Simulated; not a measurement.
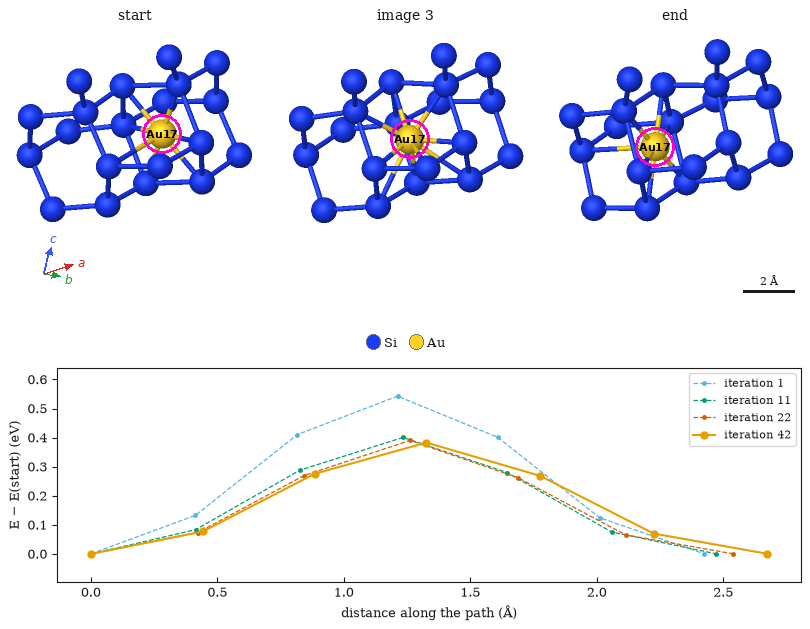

A search for the minimum-energy path of Si with an interstitial Au (17 atoms in the cell) by the nudged elastic band. Images are numbered from 0 (start) to 6 (end). The plot follows the band through its iterations. The picture is a ball-and-stick view of the atoms within 4.6 Å of the middle of the path, seen from a free direction. The moving atom is ringed, with any periodic copies. Bonds to atoms that aren't drawn are left out.

Computed with DFT PBE, scalar-relativistic, plane waves, PAW. Set-up: plane-wave cutoff 420 eV; k-point mesh 2 × 2 × 2; Gaussian smearing 0.05 eV; spin collinear; 5 movable images; climbing image; force threshold 0.03 eV/Å; iteration limit 42; optimiser FIRE; starting path by image-dependent pair potential.

Question: How did the profile develop, and is the result final?

Answer: The result isn't final. The band hadn't converged when the run stopped after 42 iterations. The barrier read from it is provisional, though the highest image hardly moved in the last two iterations. The first iteration put the highest image at 0.54 eV. The barrier is about 0.38 eV in both directions, with image 3 at the top; the ends have nearly the same energy.

Limits of the set-up: the periodic images lie only 7.7 Å apart, so the values are limited by the cell's size.

PAW datasets: the set soft_1.

The PBE path search behind this (17 atoms in its input) lasted 13 min of wall time on 2 threads of Arm Neoverse V2, with a peak memory of 1.7 GiB. Command: `dft run input.yaml --threads 2 --pin off --max-ram 5120MiB --backend cpu --events-out ev --progress --plain --runs-dir out`. The host was shared, and the program was a development build.
